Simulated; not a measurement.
## InH (model cell, started as zinc blende): phonon inputs changed

Aim: a phonon run on InH (model cell, started as zinc blende) at the usual settings, then tests of other inputs against it.

Method: DFT PBEsol, scalar-relativistic, plane waves, PAW.

The structure was built from a prototype and need not be the compound's stable phase.

### Step 1. Starting point

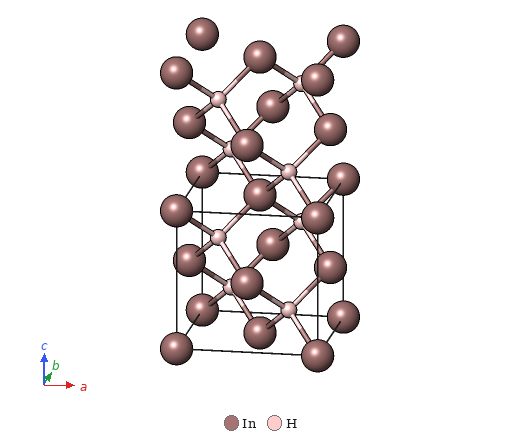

The starting structure, seen slightly off an axis (indium brown, hydrogen pink). 1×1×2 cells are drawn. This picture shows the conventional cell, with its axes. Bonds to atoms that aren't drawn are left out. Some periodic images of atoms are drawn too.

### Step 2. Linear response at the zone centre

The cell comes from relaxations at this level that are not shown. The zone centre comes first: it holds the modes that light can see, as far as symmetry allows. No field response is asked, since the mesh shows no gap.

input.yaml reads:

```yaml
crystal:
  lattice:
    - [0.0, 2.5418058941, 2.5418058941]
    - [2.5418058941, 0.0, 2.5418058941]
    - [2.5418058941, 2.5418058941, 0.0]
  atoms:
    - { symbol: In, position: [0.0, 0.0, 0.0] }
    - { symbol: H, position: [0.25, 0.25, 0.25] }
kpoints:
  mp_grid: { grid: [12, 12, 12] }
hamiltonian:
  xc: pbesol
scf:
  occupations: { method: methfessel_paxton, width: 0.15 }
output:
  eigenvalues: true
phonons:
  method: dfpt
```

Launch:

```console
$ dft run input.yaml --threads 4 --pin off --max-ram 7168MiB --backend cpu --events-out ev --progress --plain --runs-dir out
```

Numbers of over 12 decimals in the logs are rounded to 6 here.

What it wrote:

```text
zone centre: on kpoints.mp_grid the ground state, and the responses unless they are solved on pairs of k-points, stand on 163 of the mesh's 1728 k-points, reduced under 8 symmetry operations, with k and −k counted as one. Each operation leaves every solved displacement unchanged or reverses it
Engine: dft, aarch64-unknown-linux-gnu
Pseudopotentials: kind: paw
Pseudopotential: In, paw, valence charge 13, recommended cutoff 420 eV (normal), In.paw
Pseudopotential: H, paw, valence charge 1, recommended cutoff 420 eV (normal), H.paw
Functional definition: PBEsol
  exchange = pbesol_x
  correlation = pbesol_c
Crystal: 2 atoms, lattice volume = 32.844 Å³
Basis set: ecut = 420 eV, 645 PW (Γ), exchange–correlation on 50×50×50 points (8 copies of the dense FFT grid, shifted against one another)
Bands: 11, of which v1, the nominal top of the filled ones, is band 7 counted from 1 (6 counted from 0)
Symmetry: 24 space group operations
k-points: 163 of 1728 (irreducible under 8 space group operations, time reversal used)
Non-local potential: In, projectors of the file, l = 0: 2, l = 1: 2, l = 2: 2, l = 3: 2
Non-local potential: H, projectors of the file, l = 0: 2, l = 1: 1
PAW form: soft (Blöchl's): semilocal exchange-correlation on the pseudo side does not see the compensation charge
PAW frozen core: In, regenerated for the run's functional, and the local potential with it (the file was generated under x = pbe(κ = 0.804, μ = 0.219515), c = pbe(β = 0.066725))
PAW one-centre angular grid: In, 590 points (default); XC on 64 Gauss nodes
PAW one-centre angular grid: H, 110 points (default); XC on 64 Gauss nodes
Initial density: superposition of atomic densities (neutral atoms: chi_scale 0, normalization atom), corrected by the library's trained network
Initial wavefunctions: pseudopotential atomic-orbital guess
Functional: x = pbesol(κ = 0.804, μ = 0.123457), c = pbesol(β = 0.046)
SCF iter   1: F=—  HF=-5540.187477 eV  |F-HF|=—  |Δ(HF+E_count)|=         —  Δρ=8.96e-3  dr2=2.86e-2  ethr=1.77e-3  ⟨swp⟩=5.0  Hψ=10544  notcnv=0
preconditioner: auto → none  [metal: Δε(μ)=0.020 eV  Ē_g=17.059 eV  σ=0.150 eV  W_gap=0.11  n_scr=8 (ndim 8)  ℏωp=24.2 eV  f_vac=0.000  D(μ)=1.03/eV (n_scr^D=8)  sad-step TF]
SCF iter   2: F=—  HF=-5540.179274 eV  |F-HF|=—  |Δ(HF+E_count)|=   8.20e-3  S|Δr|=    0.00e0  Δρ=4.62e-3  dr2=9.11e-3  ethr=2.04e-4  ⟨swp⟩=1.0  Hψ=3100  notcnv=0
SCF iter   3: F=—  HF=-5540.176155 eV  |F-HF|=—  |Δ(HF+E_count)|=   3.12e-3  S|Δr|=    0.00e0  Δρ=5.90e-4  dr2=5.68e-5  ethr=6.51e-5  ⟨swp⟩=2.1  Hψ=2042  notcnv=0
SCF iter   4: F=—  HF=-5540.176166 eV  |F-HF|=—  |Δ(HF+E_count)|=   1.08e-5  S|Δr|=    0.00e0  Δρ=4.76e-5  dr2=2.85e-7  ethr=4.05e-7  ⟨swp⟩=2.3  Hψ=2967  notcnv=0
SCF iter   5: F=—  HF=-5540.176165 eV  |F-HF|=—  |Δ(HF+E_count)|=   6.61e-7  S|Δr|=    0.00e0  Δρ=1.69e-5  dr2=6.78e-8  ethr=2.04e-9  ⟨swp⟩=2.0  Hψ=2906  notcnv=0
SCF iter   6: F=—  HF=-5540.176165 eV  |F-HF|=—  |Δ(HF+E_count)|=   1.78e-8  S|Δr|=    0.00e0  Δρ=7.19e-6  dr2=1.52e-8  ethr=4.84e-10  ⟨swp⟩=2.0  Hψ=2912  notcnv=0
SCF iter   7: F=—  HF=-5540.176165 eV  |F-HF|=—  |Δ(HF+E_count)|=   6.19e-9  S|Δr|=    0.00e0  Δρ=3.45e-6  dr2=3.18e-9  ethr=1.08e-10  ⟨swp⟩=2.0  Hψ=2898  notcnv=0
SCF iter   8: F=—  HF=-5540.176165 eV  |F-HF|=—  |Δ(HF+E_count)|=   1.48e-9  S|Δr|=    0.00e0  Δρ=8.86e-7  dr2=2.10e-10  ethr=2.27e-11  ⟨swp⟩=2.0  Hψ=2589  notcnv=0
SCF iter   9: F=-5540.176165 eV  HF=-5540.176165 eV  |F-HF|=5.46e-12  |Δ(HF+E_count)|=  1.07e-10  S|Δr|=    0.00e0  Δρ=1.21e-7  dr2=4.01e-12  ethr=1.00e-12  ⟨swp⟩=5.2  Hψ=8114  notcnv=0
SCF 1 converged in 9 iterations: F = -5540.176165 eV  dr2 = 4.01e-12
  greatest PAW one-centre occupation: 0.982 electrons in one spin orbital (limit 2), on the In atom at site 0 (counted from 0), in its partial waves of l = 2
DFPT response loops at Γ: preconditioner auto → Kerker (q_TF=auto, 2.367 Å⁻¹) (partly filled bands, converged f_vac=0.000); β = 1.00, the filter's whole step (`scf.mixing.beta` (0.50) is not read by the response loops under this deck's `scf.mixing.preconditioner`; to damp them name `kerker` or `kerker_dos`, under which they read `scf.mixing.beta`, and type it under 1.00, their step now; both keys bind the ground state too); Broyden in place of MSR1
SCF converged after 9 iterations
Stability not checked: this state was not tested for a lower state beside it, because cold or Methfessel-Paxton smearing, or corrected tetrahedra, fill the levels in a way that the test cannot read (fill_not_monotonic; see scf.lower_state_search)
Free energy (F): -5540.176165 eV
Harris-Foulkes:  -5540.176165 eV  (|F-HF|=5.46e-12)
Internal energy: -5540.174522 eV  (E = F + TS)
E sigma→0 (E₀):  -5540.175754 eV
Entropy (-TS):   -0.001643 eV (-0.821 meV/atom)
Fermi energy:    8.131006 eV
--- Per-component energies (eV) ---
  E_band       = -49.976498
  E_kinetic    = 253.840192
  E_local      = -1188.652929  (includes V_loc(G=0)·N_el)
  E_nonlocal   = 368.850715
  E_hartree    = 462.962687
  E_xc         = -222.462873
  E_vxc        = -111.343130  (∫ρ·V_xc dr)
  E_paw        = -4081.530273  (= ΣΔE_a)
  E_vpaw       = -298.595805  (= ΣTr[D̂ρ^β])
  E_aug_tail   = -0.001001  (compensation charges beyond the density's cutoff)
  E_ewald      = -1133.416943
  E_core_change = 0.235902  (= ΣΔE_core)
  E_smearing   = -0.001643  (= −TS)
  E_closure    = 0.000000  (closes the sum)
  Σ components = -5540.176165   (vs F -5540.176165, Δ=0.00e0)
--- Band table (eV; the first three rows and the last of 163) ---
  k-point 0: bands = [... 3 lower, -6.4097, -6.4097, -2.0225, 10.9981, 16.1231, 16.1231, 16.1231, 18.8367]
  k-point 1: bands = [... 3 lower, -6.4102, -6.4102, -1.8996, 10.7914, 14.8528, 15.8517, 15.8517, 19.2289]
  k-point 2: bands = [... 3 lower, -6.4072, -6.4072, -1.5301, 9.9493, 13.3851, 15.3244, 15.3244, 19.8361]
  k-point 162: bands = [... 3 lower, -6.3787, -6.3098, 3.2781, 5.2084, 7.5889, 8.7532, 16.1811, 18.9257]
--- Phonons (Γ-DFPT): 2 representative perturbations + reference, on 163 of 1728 k-points (Σ response iterations 6) ---
  k mesh reduced under 8 symmetry operations, with k and −k counted as one. Each operation leaves every solved displacement unchanged or reverses it
  ASR residual: 5.129e-5 → 0.000e0 eV/Å²; symmetrization residual: 1.968e-7 eV/Å²
  ASR residual per site (eV/Å²): 5.13e-5 1.75e-5
  Γ frequencies (cm⁻¹): 0.00 0.00 0.00 273.33 273.33 273.33
  non-analytic LO–TO correction: not included (Born effective charges unavailable; polar crystals: no LO–TO splitting at Γ)
```

It took 10 s on 4 threads of Arm Neoverse N1, shared host; peak memory 0.53 GiB; 34 s of CPU time.

The column dr2 measures how far the density is from self-consistency, as an energy; F and HF (Harris–Foulkes) agree once it is small.

This step gave:

| Property | Result |
| --- | --- |
| volume per atom | 16.42 Å³ |
| gap on the k-mesh | 0 eV |
| sum-rule residual before enforcement | 5.13e-5 eV/Å² |
| point group | -43m |
| highest optical mode at the zone centre (no LO-TO term) | 273.3 cm⁻¹ |
| lowest optical zone-centre mode | 273.3 cm⁻¹ |

Patterns of degenerate modes are one choice out of their space. Modes at Γ, with each element's share of the kinetic energy:

```tsv
mode	frequency (cm⁻¹)	symmetry	In %	H %
1	0.0	acoustic	99	1
2	0.0	acoustic	99	1
3	0.0	acoustic	99	1
4	273.3	T2	1	99
5	273.3	T2	1	99
6	273.3	T2	1	99
```

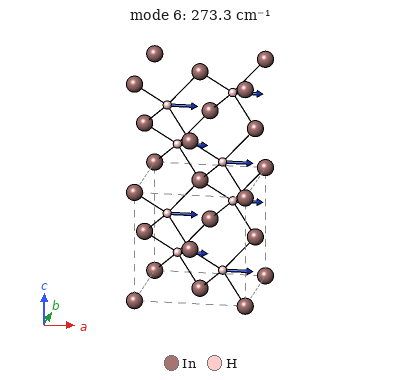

Displacement patterns of mode 6 at Γ; arrows are exaggerated. Bonds to atoms that aren't drawn are left out. 1×1×2 conventional cells are drawn. Some periodic images of atoms are drawn too.

Before it was imposed, the acoustic sum rule was missed by 5.1e-5 eV/Å². Small misses are needed for a sound result but don't prove that mesh and cutoff are converged. The lowest optical mode is real, 273 cm⁻¹.

### Step 3. Response at finite wavevector

Stability and thermal properties need the whole zone. Linear response on a 4×4×4 q mesh gives force constants as far as a supercell of that size would.

input.yaml, as its differences from that of step 2:

```diff
@@ -18 +18,8 @@
   method: dfpt
+  qmesh: [4, 4, 4]
+  temperatures: { t_max: 1000, t_step: 50 }
+  qpath:
+    path:
+      - [[0.0, 0.0, 0.0], [-0.5, -0.5, 0.0], [-0.375, -0.375, 0.25]]
+      - [[-0.375, 0.0, 0.375], [0.0, 0.0, 0.0], [0.0, 0.0, 0.5], [-0.5, -0.25, 0.25], [-0.5, -0.5, 0.0]]
+    npoints: 10
```

What it wrote:

```text
Warning: phonons: the dynamical matrix that this run interpolates holds no multipole term above the dipole-dipole one, and a site of this crystal is no centre of inversion, so its interpolated transverse optical and acoustic branches and sound speeds can stay off near Gamma, and the density of states and the thermodynamics with them. What a run solves at a wave vector of phonons.qpoints, Gamma apart, where the deck admits one, is free of this, and under fd what a larger phonons.supercell samples
[...]
Crystal: 2 atoms, lattice volume = 32.844 Å³
Basis set: ecut = 420 eV, 645 PW (Γ), exchange–correlation on 50×50×50 points (8 copies of the dense FFT grid, shifted against one another)
Bands: 11, of which v1, the nominal top of the filled ones, is band 7 counted from 1 (6 counted from 0)
Symmetry: 24 space group operations
k-points: 72 of 1728 (time reversal used)
[...]
SCF iter   1: F=—  HF=-5540.187460 eV  |F-HF|=—  |Δ(HF+E_count)|=         —  Δρ=8.97e-3  dr2=2.86e-2  ethr=1.77e-3  ⟨swp⟩=4.9  Hψ=4642  notcnv=0
[...]
SCF iter   9: F=-5540.176165 eV  HF=-5540.176165 eV  |F-HF|=8.19e-12  |Δ(HF+E_count)|=  1.41e-10  S|Δr|=    0.00e0  Δρ=1.34e-7  dr2=4.86e-12  ethr=1.00e-12  ⟨swp⟩=5.1  Hψ=3676  notcnv=0
SCF 1 converged in 9 iterations: F = -5540.176165 eV  dr2 = 4.86e-12
[...]
iter 1 solved again at ethr=1.37e-7 eV; its pass at ethr=3.10e-3 eV (dr2=1.91e-5 eV) is discarded
SCF iter   1: F=—  HF=-5540.176165 eV  |F-HF|=—  |Δ(HF+E_count)|=         —  Δρ=1.11e-6  dr2=2.05e-10  ethr=1.37e-7  ⟨swp⟩=2.8  Hψ=6495  notcnv=0
eigensolver tolerance schedule: the retry pair's looser diagonalisation over-reported the residual by 93369.80 of it (diagonalisation noise at an unbounded share of the residual, at the tolerance the schedule requests for it); recorded, not acted on — ethr = c·dr2/N_el stays at c = 1.0e-1
[...]
SCF iter   2: F=—  HF=-5540.176165 eV  |F-HF|=—  |Δ(HF+E_count)|=   3.98e-7  S|Δr|=    0.00e0  Δρ=1.17e-6  dr2=2.86e-10  ethr=1.46e-12  ⟨swp⟩=3.1  Hψ=1799  notcnv=0
[...]
SCF iter   5: F=-5540.176165 eV  HF=-5540.176165 eV  |F-HF|=7.28e-12  |Δ(HF+E_count)|=  9.09e-12  S|Δr|=    0.00e0  Δρ=2.03e-7  dr2=7.10e-12  ethr=1.00e-12  ⟨swp⟩=2.6  Hψ=2176  notcnv=0
SCF 2 converged in 5 iterations: F = -5540.176165 eV  dr2 = 7.10e-12
phonons: the bands overlap, so this run is a metal and interpolates without the dipole-dipole term. If the crystal is really an insulator or semiconductor, its LO-TO splitting is missing
NSCF: frozen V_eff on 72 k-points
WARN: eigensolver did not converge in 2 slots of this pass, the one above among them; of largest residual over every band (k=8): 1 band(s) unlocked (lowest unlocked band 10, counted from 0; max residual 2.42e-6 eV among the unlocked bands, 2.42e-6 eV over every band); of lowest unlocked band (k=8): band 10
[...]
DFPT response loops at q = (0, 0, 0) (fractional): preconditioner auto → Kerker (q_TF=auto, 2.367 Å⁻¹) (partly filled bands, converged f_vac=0.000); β = 1.00, the filter's whole step (`scf.mixing.beta` (0.50) is not read by the response loops under this deck's `scf.mixing.preconditioner`; to damp them name `kerker` or `kerker_dos`, under which they read `scf.mixing.beta`, and type it under 1.00, their step now; both keys bind the ground state too); Broyden in place of MSR1
[...]
SCF converged after 9 iterations
[...]
Free energy (F): -5540.176165 eV
[...]
Internal energy: -5540.174522 eV  (E = F + TS)
E sigma→0 (E₀):  -5540.175754 eV
Entropy (-TS):   -0.001643 eV (-0.821 meV/atom)
Fermi energy:    8.131006 eV
[...]
--- Band table (eV; the first three rows and the last of 72) ---
  k-point 0: bands = [... 3 lower, -6.4097, -6.4097, -2.0225, 10.9981, 16.1231, 16.1231, 16.1231, 18.8367]
  k-point 1: bands = [... 3 lower, -6.4102, -6.4102, -1.8996, 10.7914, 14.8528, 15.8517, 15.8517, 19.2289]
  k-point 2: bands = [... 3 lower, -6.4072, -6.4072, -1.5301, 9.9493, 13.3851, 15.3244, 15.3244, 19.8361]
  k-point 71: bands = [... 3 lower, -6.3787, -6.3098, 3.2781, 5.2084, 7.5889, 8.7532, 16.1811, 18.9257]
--- Phonons (Γ-DFPT): 2 representative perturbations + reference (Σ response iterations 6) ---
  ASR residual: 3.682e-5 → 0.000e0 eV/Å²; symmetrization residual: 1.469e-7 eV/Å²
  ASR residual per site (eV/Å²): 3.68e-5 8.54e-6
  Γ frequencies (cm⁻¹): 0.00 0.00 0.00 273.33 273.33 273.33
--- Phonons (arbitrary-q DFPT): 8 irreducible q on the 4×4×4 mesh ---
  q = [0.0000, 0.0000, 0.0000] (star 1, of the zone-centre solve; hermiticity 1.07e-6, symmetrization 4.64e-11): -0.00 -0.00 -0.00 273.33 273.33 273.33
  q = [0.0000, 0.0000, 0.2500] (star 8, 2 solved perturbations on 936 of 1728 k-point pairs; hermiticity 6.82e-7, symmetrization 8.36e-12): -205.66 -52.43 -52.43 104.93 201.61 201.61
[...]
q = [0.0000, 0.2500, 0.2500] (star 6, 4 solved perturbations in 1608 linear systems a pass and spin channel, the states on 510 of 1728 k-point pairs; hermiticity 2.14e-7, symmetrization 1.40e-12): -99.92 -99.92 67.85 186.56 186.56 206.57
[...]
sum rule: each row above includes the acoustic sum rule's correction from the zone centre's row sums; it moved no ω² by more than (1.52 cm⁻¹)²
  mesh force constants: q→R imaginary residual 2.16e-18; ASR residual 3.682e-5 → 0.000e0 eV/Å²; symmetrization residual 3.331e-16 eV/Å²
  interpolated dispersion: 62 rows × 6 modes
  density of states and harmonic sums: on the 24×24×24 q-mesh, interpolated from the force constants of a 4×4×4 supercell (no non-analytic term)
  largest difference from the sums on the solved wave vectors: F 3.55e-2 eV, S 4.15e-5 and C_V 1.37e-5 eV/K
  zero-point energy: 0.029853 eV/cell   skipped modes (ω ≤ 0): 1093, of them read as no rigid motion or as one in doubt: 1090 (2.649e0 modes/cell left out, lowest -828.85 cm⁻¹)   left out of the sums: 4.42e-1 of the cell's modes: C_V's classical limit lies that fraction below 3 k_B per atom; for a crystal, a wire or a layer, F and S can be off by more, and a phonons.interpolated_qmesh denser along its periods is the remedy for the sampling
```

Elapsed: 4.7 min, on 4 threads; peak memory 1.8 GiB.

Numbers from this step:

* sum-rule residual before enforcement: 3.68e-5 eV/Å²
* lowest frequency on the path: -828.9 cm⁻¹
* highest frequency on the path or at a solved wavevector: 353.9 cm⁻¹
* lowest mode on the q mesh (acoustic modes at Γ apart): -828.9 cm⁻¹

Frequencies (cm⁻¹) solved at each irreducible wavevector; negative means imaginary. Frequencies by wavevector, by row:

```tsv
q in reciprocal lattice units	star	mode 1	mode 2	mode 3	mode 4	mode 5	mode 6
0 0 0	1	0	0	0	273.3	273.3	273.3
0 0 0.25	8	-205.7	-52.4	-52.4	104.9	201.6	201.6
0 0 -0.5	4	-828.9	-71.6	-71.6	101.8	208.1	208.1
0 0.25 0.25	6	-99.9	-99.9	67.8	186.6	186.6	206.6
0 0.25 -0.5	24	-641.9	-226.9	-9.9	90.5	108.7	245
0 0.25 -0.25	12	-470.1	-55.2	25.8	77.1	245.8	246.9
0 -0.5 -0.5	3	-828.9	-330	-330	82	109.6	109.6
0.25 -0.5 -0.25	6	-559.3	-382.5	-51.7	90.3	93.7	113
```

Symmetry leaves 8 wavevectors to solve. The lowest mode among them, the acoustic zeros apart, lies at q = (0, 0, -0.5) and is imaginary, 828.9i cm⁻¹, so the energy falls along it.

### Step 4. Test: finite displacements in a 5×5×5 supercell

The change under test: finite displacements in a 5×5×5 supercell. Against the base run the input also has a cap on SCF iterations.

input.yaml, as its differences from that of step 3:

```diff
@@ -14,2 +14,3 @@
   occupations: { method: methfessel_paxton, width: 0.15 }
+  max_iter: 90
 output:
@@ -17,4 +18,4 @@
 phonons:
-  method: dfpt
-  qmesh: [4, 4, 4]
+  method: fd
+  supercell: [5, 5, 5]
   temperatures: { t_max: 1000, t_step: 50 }
```

What it wrote:

```text
Error: 3 input errors — fix all and re-run
  1. invalid value for `phonons.supercell`: axis 0: the count 5 must divide kpoints.mp_grid.grid dimension 12 — the displaced supercells solve the k-mesh folded onto them, whose points must be the deck's own; the next dimension that the batch's repeats divide is 15
  2. invalid value for `phonons.supercell`: axis 1: the count 5 must divide kpoints.mp_grid.grid dimension 12 — the displaced supercells solve the k-mesh folded onto them, whose points must be the deck's own; the next dimension that the batch's repeats divide is 15
  3. invalid value for `phonons.supercell`: axis 2: the count 5 must divide kpoints.mp_grid.grid dimension 12 — the displaced supercells solve the k-mesh folded onto them, whose points must be the deck's own; the next dimension that the batch's repeats divide is 15
```

It took 0.02 s on 4 threads; peak memory 0.18 GiB.

The program refused the input before any cycle.

The program's message: “Error: 3 input errors — fix all and re-run
  1. invalid value for `phonons.supercell`: axis 0: the count 5 must divide kpoints.mp_grid.grid dimension 12 — the displaced supercells solve the k-mesh fol …”

The fault put into the input: a supercell that doesn't divide the k mesh.

(Part 1 of 2 ends here.)

[Logs are printed without paths, hosts, clocks, repeated set-up lines and the standing remarks that a program may print on its own settings, such as how far it seeks lower states.]

[Hosts, paths, dates, database ids (printed as entryN), source tags and the programs' standing remarks are cut or masked in the printed files.]
